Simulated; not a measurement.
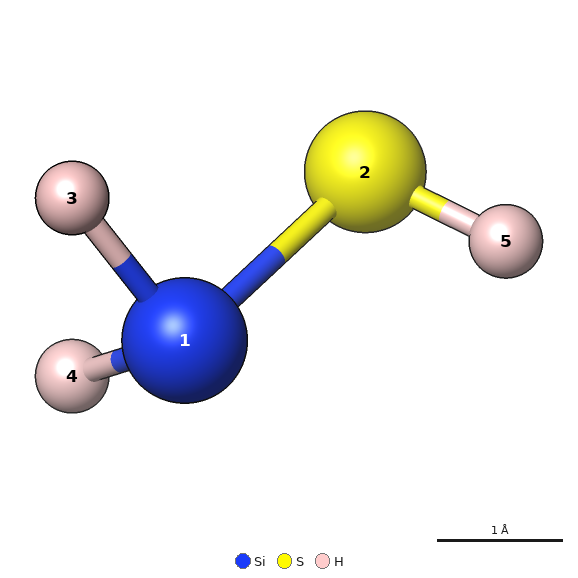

Orthographic view with a scale bar. State: charge −1, singlet. The computed structure is the end point of a PBE0-D4/def2-TZVPD optimisation. No frequency run is at hand to confirm it as a minimum.

Give an XYZ file in the frame of the picture: x to the right, y up, z towards the viewer, origin at the mean of the atomic positions.

```xyz
5
H3SSi
Si  -0.44  -0.60   0.50
S    1.00   0.75  -0.63
H   -1.35   0.54   1.00
H   -1.35  -0.89  -0.71
H    2.13   0.19  -0.16
```

Run time: the PBE0-D4/def2-TZVPD run behind this (5 atoms in its input) took 8.5 s of wall time on 2 threads of Arm Neoverse V2. The host was shared, and the program was a development build.
